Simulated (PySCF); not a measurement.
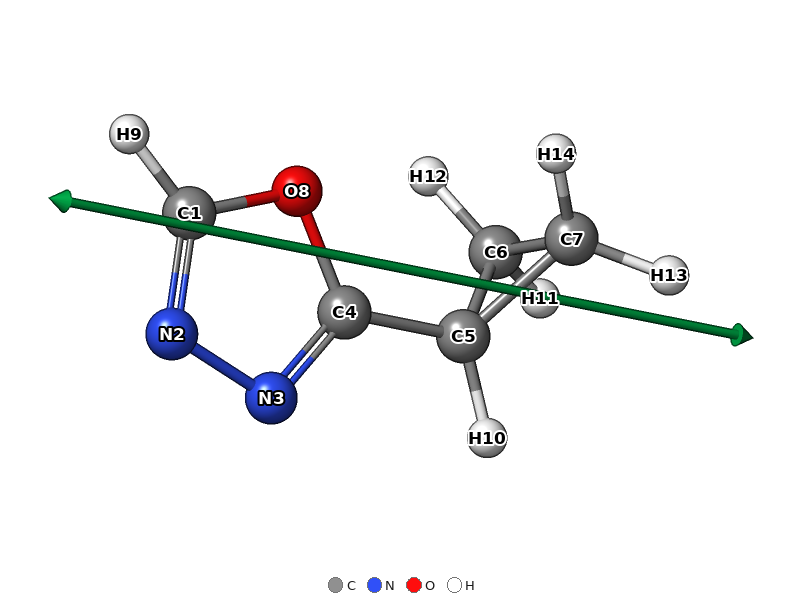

The double arrow shows the direction of the transition dipole to excited singlet state 2 (its length means nothing). The geometry was computed by an optimisation with GFN2-xTB. No frequency run is at hand to confirm it as a minimum. Level of theory: TDDFT CAM-B3LYP/def2-SVPD, vertical, gas phase, core orbitals frozen in the response (PySCF 2.14.0).

### How is the transition polarised?

Nearly parallel to the C4–C5 bond.

### Where does the transition lie, and how strong is it?

6.42 eV (193 nm), oscillator strength 0.30, mainly HOMO → LUMO (weight 0.97); transition dipole 3.53 D.

Timing: the TDDFT CAM-B3LYP/def2-SVPD run behind this (14 atoms in its input) took 44 s of wall time on one thread of Intel Xeon Platinum 8259CL, with a peak memory of 0.95 GiB. The host was shared, so the time is rough.
